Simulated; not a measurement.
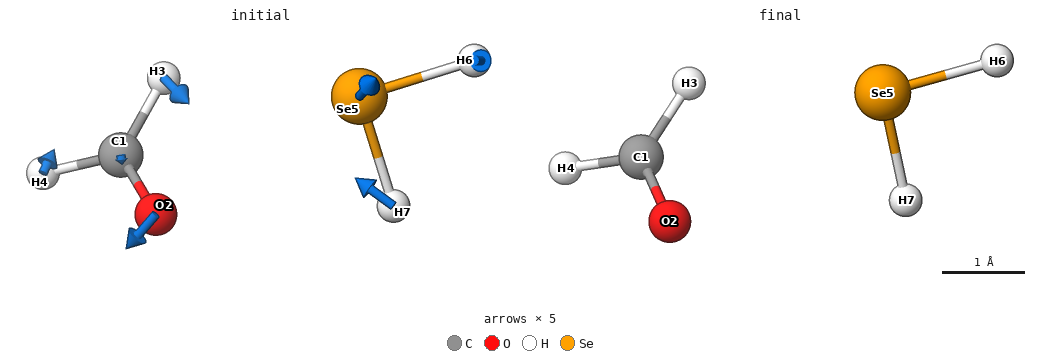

The structure of CH₄OSe before (left) and after (right) a relaxation, at one scale. The blue arrows give the displacements, magnified 5 times.

Style: ball-and-stick. Shown at a tilt.

These are results of RKS PBE0-D4/def2-TZVP, not measurements. Set-up: force threshold 0.005 eV/Å; at most 200 steps.

> Summarise the run.

Over 13 accepted moves (15 points after the start) the energy falls by 3.72 kJ/mol. The largest force component goes from 1.1 to 0.003 eV/Å. The line search rejected the trial steps at points 2, 14 of the run. The forces were under the threshold at step 10, but the run went on from there. The largest moves after the best rigid fit, 0.12 Å, are those of O2 and H7. Largest moves by element: O 0.12 Å, H 0.12 Å, Se 0.12 Å, C 0.03 Å. Among the contacts that change: C1–H3 1.129 → 1.107 Å, Se5–H6 1.489 → 1.469 Å, Se5–H7 1.481 → 1.464 Å, C1–O2 1.211 → 1.197 Å.

Limits of the set-up: the start holds two separate molecules, 3.0 Å apart at their closest, whose relative position is a soft coordinate.

Cost: the PBE0-D4/def2-TZVP relaxation behind this (7 atoms in its input) took 26 s on 4 threads of Intel Xeon Platinum 8259CL. Launch command: `dft run in.yaml --threads 4 --pin off --events-out ev --progress --plain --max-ram 9574MiB`. The host was shared with other jobs. The program was a development build.
